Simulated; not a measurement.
# AgRuC4N4: a trial structure relaxed, part 2 of 3

Aim: relax a trial structure of AgRuC4N4 and see where it ends.

DFT PBE, scalar-relativistic, plane waves, PAW. The steps go on from the part before.

**4. Full relaxation**

The end of the coarse run is made exact in the group found at a tolerance of 0.06 Å and reduced to its primitive cell.

File input.yaml:

```yaml
crystal:
  lattice:
    - [6.075971504, 0.0, 0.0]
    - [0.0, 6.075971504, 0.0]
    - [0.0, 0.0, 6.075971504]
  atoms:
    - { symbol: Ag, position: [0.0, 0.0, 0.0] }
    - { symbol: Ru, position: [0.5, 0.5, 0.5], spin: 0.54 }
    - { symbol: C, position: [0.2038967483, 0.2038967483, 0.2038967483] }
    - { symbol: C, position: [0.2038967483, 0.7961032517, 0.7961032517] }
    - { symbol: C, position: [0.7961032517, 0.2038967483, 0.7961032517] }
    - { symbol: C, position: [0.7961032517, 0.7961032517, 0.2038967483] }
    - { symbol: "N", position: [0.3163181789, 0.3163181789, 0.3163181789] }
    - { symbol: "N", position: [0.3163181789, 0.6836818211, 0.6836818211] }
    - { symbol: "N", position: [0.6836818211, 0.3163181789, 0.6836818211] }
    - { symbol: "N", position: [0.6836818211, 0.6836818211, 0.3163181789] }
basis:
  ecutwfc: 420
kpoints:
  mp_grid: { grid: [6, 6, 6] }
hamiltonian:
  xc: pbe
scf:
  occupations: { method: gaussian, width: 0.1 }
output:
  forces: true
  stress: true
  eigenvalues: true
  populations: true
  write_density: true
  write_potential: true
  elf: true
  volumetric_format: npy
magnetization:
  spin_polarized: true
relax:
  adjacent_minimum: "off"
  f_tol: 0.01
  max_steps: 80
  cell: { stress_tol: 0.05 }
```

Launch:

```sh
> dft run input.yaml --threads 1 --pin off --max-ram 2560MiB --backend cpu --events-out ev --progress --plain --runs-dir out
```

Output:

```text
Warning: RAYON_NUM_THREADS=1 ignored (pool sized by the plan → 1); use --threads N
Engine: dft, x86_64-unknown-linux-gnu
Pseudopotentials: kind: paw
Pseudopotential: Ag, paw, valence charge 19, recommended cutoff 420 eV (normal), Ag.paw
Pseudopotential: Ru, paw, valence charge 16, recommended cutoff 420 eV (normal), Ru.paw
Pseudopotential: C, paw, valence charge 4, recommended cutoff 420 eV (normal), C.paw
Pseudopotential: N, paw, valence charge 5, recommended cutoff 420 eV (normal), N.paw
Functional definition: PBE
  parameter kappa = 0.804
  parameter beta = 0.06672455060314922
  exchange = pbe_x(kappa = kappa, mu = beta*pi^2/3)
  correlation = pbe_c(beta = beta)
Crystal: 10 atoms, lattice volume = 224.309 Å³
Basis set: ecut = 420 eV, 4385 PW (Γ), exchange–correlation on 90×90×90 points (8 copies of the dense FFT grid, shifted against one another)
Bands: 46, of which v1, the nominal top of the filled ones, is band 36 counted from 1 (35 counted from 0)
Symmetry: 24 space group operations
Space group: P-43m (ITA 215), of the structure as read, at distance tolerance 6.1e-5 Å
Magnetic group: BNS 215.70 (UNI 1572), of the structure as read, at distance tolerance 6.1e-5 Å
k-points: 20 of 216 (time reversal used)
Non-local potential: Ag, projectors of the file, l = 0: 3, l = 1: 2, l = 2: 2, l = 3: 1
Non-local potential: Ru, projectors of the file, l = 0: 3, l = 1: 2, l = 2: 2, l = 3: 1
Non-local potential: C, projectors of the file, l = 0: 2, l = 1: 2, l = 2: 1
Non-local potential: N, projectors of the file, l = 0: 2, l = 1: 2, l = 2: 1
PAW form: soft (Blöchl's): semilocal exchange-correlation on the pseudo side does not see the compensation charge
PAW one-centre angular grid: Ag, 590 points (default); XC on 64 Gauss nodes
PAW one-centre angular grid: Ru, 590 points (default); XC on 64 Gauss nodes
PAW one-centre angular grid: C, 110 points (default); XC on 64 Gauss nodes
PAW one-centre angular grid: N, 110 points (default); XC on 64 Gauss nodes
Initial density: superposition of atomic densities (chi_scale 0.1, normalization cell, long waves kept (reshape's long-wave potential 0.22 eV rms))
Starting moments: Σ|m| = 0.54 μB on 1 of 10 sites
Initial wavefunctions: pseudopotential atomic-orbital guess
Functional: x = pbe(κ = 0.804, μ = 0.2195149727645171), c = pbe(β = 0.06672455060314922)
SCF iter   1: F=—  HF=-16006.412437 eV  |F-HF|=—  |Δ(HF+E_count)|=         —  Δρ=4.83e-2 (↑4.57e-2 ↓4.83e-2)  dr2=2.57e1  dr2_m=3.64e-2  M=0.964 μB ∫|m|=0.964 μB  β_m=0.30  ethr=3.10e-3  ⟨swp⟩=5.8  Hψ=7275  notcnv=0
Mixer restart at iter 1: flushing history
preconditioner: auto → none  [metal: Δε(μ)=0.001 eV  Ē_g=10.754 eV  σ=0.100 eV  W_gap=0.01  n_scr=32 (ndim 8)  ℏωp=18.4 eV  f_vac=0.276  D(μ)=12.05/eV (n_scr^D=122)  sad-step TF]
SCF iter   2: F=—  HF=-16003.472355 eV  |F-HF|=—  |Δ(HF+E_count)|=    2.94e0  Δρ=3.20e-2 (↑2.94e-2 ↓3.20e-2)  dr2=1.12e1  dr2_m=2.89e-2  M=0.993 μB ∫|m|=0.993 μB  β_m=0.54  ethr=3.10e-3  ⟨swp⟩=3.0  Hψ=3507  notcnv=0  defer=111
SCF iter   3: F=—  HF=-16000.619912 eV  |F-HF|=—  |Δ(HF+E_count)|=    2.85e0  Δρ=8.66e-3 (↑8.66e-3 ↓7.79e-3)  dr2=9.11e-1  dr2_m=5.31e-3  M=1.000 μB ∫|m|=1.053 μB  β_m=0.58  ethr=3.10e-3  ⟨swp⟩=3.4  Hψ=3887  notcnv=0  defer=88
SCF iter   4: F=—  HF=-16001.081068 eV  |F-HF|=—  |Δ(HF+E_count)|=   4.61e-1  Δρ=1.13e-2 (↑1.13e-2 ↓1.10e-2)  dr2=1.93e0  dr2_m=4.60e-4  M=1.000 μB ∫|m|=1.018 μB  β_m=0.41  ethr=1.28e-3  ⟨swp⟩=3.0  Hψ=4039  notcnv=0  defer=102
SCF iter   5: F=—  HF=-16000.783886 eV  |F-HF|=—  |Δ(HF+E_count)|=   2.97e-1  Δρ=3.98e-3 (↑3.93e-3 ↓3.98e-3)  dr2=2.25e-1  dr2_m=5.40e-4  M=1.000 μB ∫|m|=1.035 μB  β_m=0.63  ethr=1.28e-3  ⟨swp⟩=2.1  Hψ=2422  notcnv=0  defer=105
SCF iter   6: F=—  HF=-16000.780699 eV  |F-HF|=—  |Δ(HF+E_count)|=         —  Δρ=3.16e-3 (↑3.16e-3 ↓2.84e-3)  dr2=9.39e-2  dr2_m=4.70e-4  M=1.000 μB ∫|m|=1.066 μB  β_m=0.63  ethr=3.17e-4  ⟨swp⟩=2.0  Hψ=2900  notcnv=0  defer=105
Mixer restart at iter 6: flushing history
SCF iter   7: F=—  HF=-16000.815099 eV  |F-HF|=—  |Δ(HF+E_count)|=   3.44e-2  Δρ=4.68e-3 (↑4.68e-3 ↓4.61e-3)  dr2=2.59e-1  dr2_m=2.33e-4  M=1.000 μB ∫|m|=1.063 μB  β_m=0.43  ethr=1.32e-4  ⟨swp⟩=2.0  Hψ=3864  notcnv=0  defer=116  recentre
SCF iter   8: F=—  HF=-16000.763913 eV  |F-HF|=—  |Δ(HF+E_count)|=   5.12e-2  Δρ=7.18e-4 (↑6.69e-4 ↓7.18e-4)  dr2=7.67e-3  dr2_m=8.49e-5  M=1.000 μB ∫|m|=1.063 μB  β_m=0.33  ethr=1.32e-4  ⟨swp⟩=2.0  Hψ=3244  notcnv=0  defer=105
SCF iter   9: F=—  HF=-16000.762617 eV  |F-HF|=—  |Δ(HF+E_count)|=   1.30e-3  Δρ=3.34e-4 (↑3.34e-4 ↓2.24e-4)  dr2=3.28e-4  dr2_m=1.10e-4  M=1.000 μB ∫|m|=1.066 μB  β_m=0.37  ethr=1.08e-5  ⟨swp⟩=1.9  Hψ=2715  notcnv=0  defer=105
SCF iter  10: F=—  HF=-16000.762946 eV  |F-HF|=—  |Δ(HF+E_count)|=   3.29e-4  Δρ=2.01e-4 (↑2.01e-4 ↓7.35e-5)  dr2=1.13e-4  dr2_m=2.75e-5  M=1.000 μB ∫|m|=1.068 μB  β_m=0.36  ethr=4.62e-7  ⟨swp⟩=1.5  Hψ=2188  notcnv=0  defer=105
SCF iter  11: F=—  HF=-16000.763046 eV  |F-HF|=—  |Δ(HF+E_count)|=   1.00e-4  Δρ=5.75e-5 (↑5.75e-5 ↓3.14e-5)  dr2=8.88e-6  dr2_m=2.18e-6  M=1.000 μB ∫|m|=1.069 μB  β_m=0.39  ethr=1.59e-7  ⟨swp⟩=2.5  Hψ=2867  notcnv=0  defer=105
SCF iter  12: F=—  HF=-16000.763044 eV  |F-HF|=—  |Δ(HF+E_count)|=   1.71e-6  Δρ=1.91e-5 (↑1.91e-5 ↓1.85e-5)  dr2=6.74e-7  dr2_m=4.05e-7  M=1.000 μB ∫|m|=1.069 μB  β_m=0.62  ethr=1.25e-8  ⟨swp⟩=2.0  Hψ=2760  notcnv=0  defer=105
SCF iter  13: F=—  HF=-16000.763045 eV  |F-HF|=—  |Δ(HF+E_count)|=   2.70e-7  Δρ=4.83e-6 (↑4.83e-6 ↓4.74e-6)  dr2=9.40e-8  dr2_m=3.32e-8  M=1.000 μB ∫|m|=1.069 μB  β_m=0.70  ethr=9.49e-10  ⟨swp⟩=2.1  Hψ=3116  notcnv=0  defer=105
SCF iter  14: F=—  HF=-16000.763045 eV  |F-HF|=—  |Δ(HF+E_count)|=   4.29e-8  Δρ=1.54e-6 (↑1.54e-6 ↓1.47e-6)  dr2=6.36e-9  dr2_m=3.67e-9  M=1.000 μB ∫|m|=1.070 μB  β_m=0.85  ethr=1.32e-10  ⟨swp⟩=2.0  Hψ=2863  notcnv=0  defer=105
SCF iter  15: F=-16000.763045 eV  HF=-16000.763045 eV  |F-HF|=1.07e-10  |Δ(HF+E_count)|=   5.84e-9  Δρ=3.08e-7 (↑3.08e-7 ↓2.65e-7)  dr2=2.39e-10  dr2_m=1.46e-10  M=1.000 μB ∫|m|=1.070 μB  ethr=8.96e-12  ⟨swp⟩=12.5  Hψ=12225  notcnv=0
SCF 1 converged in 15 iterations: F = -16000.763045 eV  dr2 = 2.39e-10
relax step   1: F+E_penalty+E_count = -16000.76304471 eV  Δ(F+E_penalty+E_count) = +0.000e0 eV  max|allowed force component| = 1.489e-2 eV/Å  Δτ_max = 0.0000 Å  P = +0.158 GPa  Ω = 224.309 Å³  (15 SCF iters, dr2 threshold 1.00e-7 eV, accepted)
[... 16 lines left out ...]
relax step   2: F+E_penalty+E_count = -16000.76257656 eV  Δ(F+E_penalty+E_count) = +4.681e-4 eV  max|allowed force component| = 1.095e-2 eV/Å  Δτ_max = 0.0015 Å  P = +0.055 GPa  Ω = 224.871 Å³  energy of the carried Pulay correction = -9.409e-4 eV  (9 SCF iters, dr2 threshold 6.25e-8 eV, accepted)
[... 13 lines left out ...]
relax step   3: F+E_penalty+E_count = -16000.76203434 eV  Δ(F+E_penalty+E_count) = +5.422e-4 eV  max|allowed force component| = 6.538e-4 eV/Å  Δτ_max = 0.0012 Å  P = +0.001 GPa  Ω = 225.255 Å³  energy of the carried Pulay correction = -1.584e-3 eV  (9 SCF iters, dr2 threshold 7.69e-9 eV, accepted)
[... 11 lines left out ...]
relax step   4: F+E_penalty+E_count = -16000.76358375 eV  Δ(F+E_penalty+E_count) = -1.549e-3 eV  max|allowed force component| = 7.582e-4 eV/Å  Δτ_max = 0.0000 Å  P = +0.011 GPa  Ω = 225.255 Å³  stress off target by 1.08e-2 GPa  SCF on the basis re-selected at this cell (its energy is not comparable with the rows above)  (6 SCF iters)
basis re-selected at this cell: Δ(F+E_penalty+E_count) = -1.549e-3 eV, ΔP = +0.010 GPa vs the last step (what re-selecting the basis moved, of the pressure what is left beyond the Pulay correction that the steps carried, after the strain that the cell walked since its last selection, with what the two solves' SCF thresholds leave and, on support functions, any second-order correction that the steps lacked; it is no measure of the basis error at this ecutwfc). This SCF's stress stands 1.08e-2 GPa from its target on what of the cell is left free (relax.cell.stress_tol is 5.00e-2 GPa) and its largest allowed force component is 7.58e-4 eV/Å (relax.f_tol is 1.00e-2 eV/Å): within both
SCF converged after 6 iterations
Magnetization: 1.0000 μB (36.0000 up, 35.0000 down)
Absolute magnetization: 1.0720 μB (∫|ρ↑−ρ↓|, with the PAW one-centre terms)
Spin contamination: 0.0182 ħ² per cell (⟨S²⟩ above its minimum at these occupations)
Per-site moments (μB) at R_I (Å): [(-0.019361310732611336, 0.8875009342652829), (0.49468572786238113, 0.7980491467335941), (0.011805426672492802, 0.488049820973925), (0.011805426672492828, 0.4880498209739252), (0.011805426672492812, 0.4880498209739252), (0.011805426672492769, 0.4880498209739252), (0.004659885137984606, 0.488049820973925), (0.004659885137984642, 0.4880498209739252), (0.004659885137984681, 0.4880498209739252), (0.004659885137984563, 0.4880498209739252)]
Free energy (F): -16000.763584 eV
Harris-Foulkes:  -16000.763584 eV  (|F-HF|=1.19e-9)
Internal energy: -16000.721527 eV  (E = F + TS)
E sigma→0 (E₀):  -16000.742555 eV
Entropy (-TS):   -0.042057 eV (-4.206 meV/atom)
Fermi energy:    1.536635 eV
--- Per-component energies (eV) ---
  E_band       = -1168.502055
  E_kinetic    = 1882.255425
  E_local      = -9899.017021  (includes V_loc(G=0)·N_el)
  E_nonlocal   = 726.044644
  E_hartree    = 3922.420618
  E_xc         = -788.933292
  E_vxc        = -990.992378  (∫ρ·V_xc dr)
  E_paw        = -8266.410067  (= ΣΔE_a)
  E_vpaw       = -731.634095  (= ΣTr[D̂ρ^β])
  E_aug_tail   = 0.000501  (compensation charges beyond the density's cutoff)
  E_ewald      = -3577.082334
  E_smearing   = -0.042057  (= −TS)
  E_closure    = -0.000000  (closes the sum)
  Σ components = -16000.763584   (vs F -16000.763584, Δ=0.00e0)
--- Forces (eV/Å), atoms counted from 1 ---
  atom   1  Ag     0.00000000     0.00000000     0.00000000
  atom   2  Ru    -0.00000000    -0.00000000    -0.00000000
  atom   3  C      0.00045977     0.00045977     0.00045977
  atom   4  C      0.00045977    -0.00045977    -0.00045977
  atom   5  C     -0.00045977     0.00045977    -0.00045977
  atom   6  C     -0.00045977    -0.00045977     0.00045977
  atom   7  N     -0.00075824    -0.00075824    -0.00075824
  atom   8  N     -0.00075824     0.00075824     0.00075824
  atom   9  N      0.00075824    -0.00075824     0.00075824
  atom  10  N      0.00075824     0.00075824    -0.00075824
  max |Σ_I F_I| component: 5.68e-17 eV/Å
--- Stress (GPa, compression-positive) ---
        0.010813      -0.000000       0.000000
       -0.000000       0.010813       0.000000
        0.000000      -0.000000       0.010813
  P = ⅓ Tr σ = 0.0108 GPa (0.108 kbar)
--- Band table (eV; the first three rows and the last of 40) ---
  k-point 0 ↑: bands = ["-89.7183", "-72.5141", "-53.1800", "-53.1800", "-53.1800", "-42.5521", "-42.5521", "-42.5521", "-16.6141", "-16.4990", "-16.4990", "-16.4990", "-7.2530", "-7.0118", "-7.0118", "-7.0118", "-4.0586", "-3.9336", "-3.9336", "-3.9336", "-3.8306", "-3.8306", "-2.9156", "-2.9156", "-2.9156", "-2.4526", "-2.4526", "-2.4526", "-2.0121", "-2.0121", "0.0877", "0.0877", "0.0877", "0.2435", "0.2435", "1.3555", "1.3555", "1.3555", "5.8322", "5.8322", "5.8322", "6.1797", "6.1797", "6.1797", "6.3009", "6.3009"]
[... 3 lines left out ...]
--- Relaxed structure (3 steps of the walk, 3 accepted, 1 SCFs on fresh bases) ---
  F+E_penalty+E_count = -16000.76358375 eV   max|allowed force component| = 7.582e-4 eV/Å   (the final SCF, on the basis selected at the relaxed cell)
  cell:  # Å, volume = 225.2553 Å³
    - [6.084501762494749, 4.65433069893582e-34, 8.9876730738071e-34]
    - [4.65433069893582e-34, 6.084501762494749, 1.749386366151739e-33]
    - [4.493836536903551e-34, 1.749386366151739e-33, 6.084501762494749]
  atoms:
    - { symbol: Ag, position: [1.7844095742909305e-21, -2.6766143614360296e-21, 8.922047871453328e-22] }
    - { symbol: Ru, position: [0.5, 0.5, 0.5] }
    - { symbol: C, position: [0.20415462235247855, 0.20415462235247855, 0.20415462235247855] }
    - { symbol: C, position: [0.20415462235247855, 0.7958453776475217, 0.7958453776475217] }
    - { symbol: C, position: [0.7958453776475217, 0.20415462235247855, 0.7958453776475217] }
    - { symbol: C, position: [0.7958453776475217, 0.7958453776475217, 0.20415462235247855] }
    - { symbol: N, position: [0.3164222527776918, 0.3164222527776918, 0.3164222527776918] }
    - { symbol: N, position: [0.3164222527776918, 0.6835777472223084, 0.6835777472223084] }
    - { symbol: N, position: [0.6835777472223084, 0.3164222527776918, 0.6835777472223084] }
    - { symbol: N, position: [0.6835777472223084, 0.6835777472223084, 0.3164222527776918] }
--- Löwdin populations: 10 sites ---
  site symbol       q [e]    m [muB]
     0     Ag     18.0789    -0.0170
     1     Ru     14.9613     0.7136
     2      C      4.1222     0.0338
     3      C      4.1222     0.0338
     4      C      4.1222     0.0338
     5      C      4.1222     0.0338
     6      N      5.2174     0.0305
     7      N      5.2174     0.0305
     8      N      5.2174     0.0305
     9      N      5.2174     0.0305
  spilling = 0.008473 (of n_electrons = 71.000000)
```

It took 3.6 min on 1 thread of Intel Xeon Platinum 8259CL at 2.50GHz (Skylake/Cascade Lake), shared host; peak memory 0.72 GiB.

Step by step:

```
step  energy from step 1 (eV/cell)  largest force component (eV/Å)  pressure (GPa)  volume (Å³)
   1                        0.0000                          0.0149            0.16       224.31
   2                        0.0005                          0.0110            0.06       224.87
   3                        0.0010                          0.0007            0.00       225.26
   4                       -0.0005                          0.0008            0.01       225.26
```

Step 1 is the start. Step 4 repeats the geometry before it on a plane-wave basis chosen anew for that cell, so its energy need not be comparable with the rows above.

|  | before | after | change |
| --- | --- | --- | --- |
| a (Å) | 6.076 | 6.085 | +0.1 % |
| b (Å) | 6.076 | 6.085 | +0.1 % |
| c (Å) | 6.076 | 6.085 | +0.1 % |
| volume (Å³/atom) | 22.43 | 22.53 | +0.4 % |
| shortest distance (Å) | 1.183 | 1.183 | 0.0 % |
| space group (0.01 Å) | P-43m | P-43m | same |

The run keeps the 24 symmetry operations of the start, so it could not have lowered the symmetry.

Per atom:

| atom | moment in the atom's sphere (μB) | Löwdin electrons |
| --- | --- | --- |
| Ag1 | -0.02 | 18.08 |
| Ru2 | 0.49 | 14.96 |
| C3 | 0.01 | 4.12 |
| C4 | 0.01 | 4.12 |
| C5 | 0.01 | 4.12 |
| C6 | 0.01 | 4.12 |
| N7 | 0.00 | 5.22 |
| N8 | 0.00 | 5.22 |
| N9 | 0.00 | 5.22 |
| N10 | 0.00 | 5.22 |

The Löwdin counts miss 0.60 of the 71 electrons, which the atomic orbitals do not span, so they are no charges.

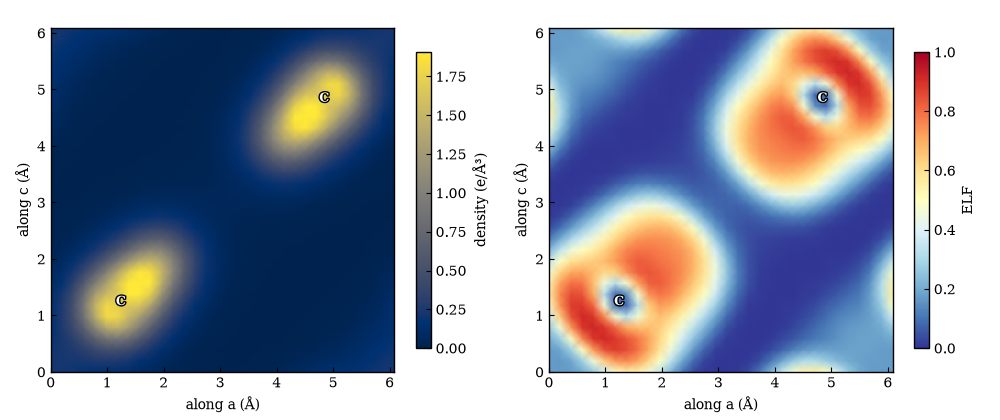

Density (left) and ELF (right) in a lattice plane of the grid's cell (edges 6.08 and 6.08 Å, at 0.204 of the third edge), which holds C. Only atoms in the plane are labelled; the density scale stops at 1.91 e/Å³. Both are smooth fields of the valence electrons: close to the nuclei they are not physical.

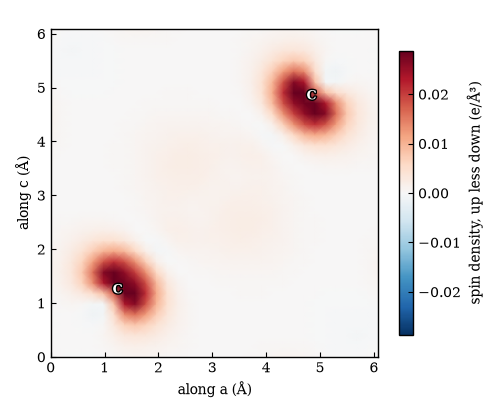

Spin density in a lattice plane of the grid's cell (edges 6.08 and 6.08 Å, at 0.204 of the third edge), which holds C.

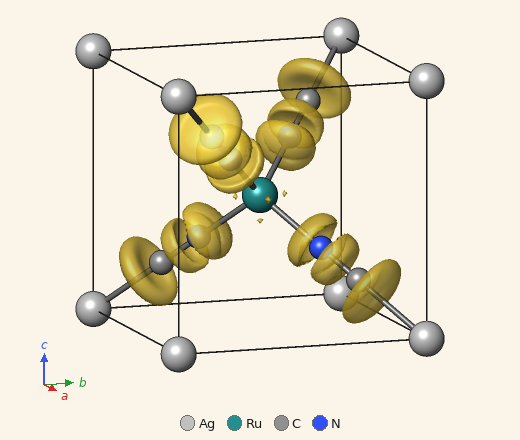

Surface of ELF = 0.79, drawn in one cell.

Outside the cores ELF peaks at 0.93 in the shell around C, 0.6 Å from C; 0.85 between the atoms, 0.6 Å from C; 0.85 beside N, off the lines to its neighbours, 0.6 Å from N.

(Continued in part 3 of 3.)
